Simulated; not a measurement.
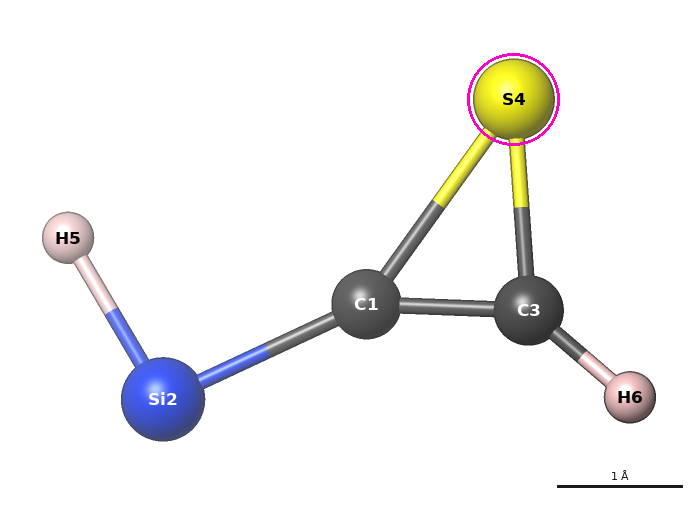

Orthographic view. Distant atoms are faded towards the background colour. Computed geometry: PBE0-D4/def2-TZVP optimisation. No frequency run is at hand to confirm it as a minimum.

**Which atoms are bonded to the circled atom?**

The circled atom is S4; it is bonded to C1, C3.

**What is the shortest path along bonds from the circled atom to H5?**

S4–C1–Si2–H5, 3 bonds; through space the two are 3.75 Å apart.

**Which two atoms are farthest apart in space?**

H5 and H6, 4.73 Å.

Cost: the PBE0-D4/def2-TZVP run behind this (6 atoms in its input) needed 31 s (wall time) on 2 threads of Arm Neoverse V2. The host was shared with other jobs. The program was a development build.
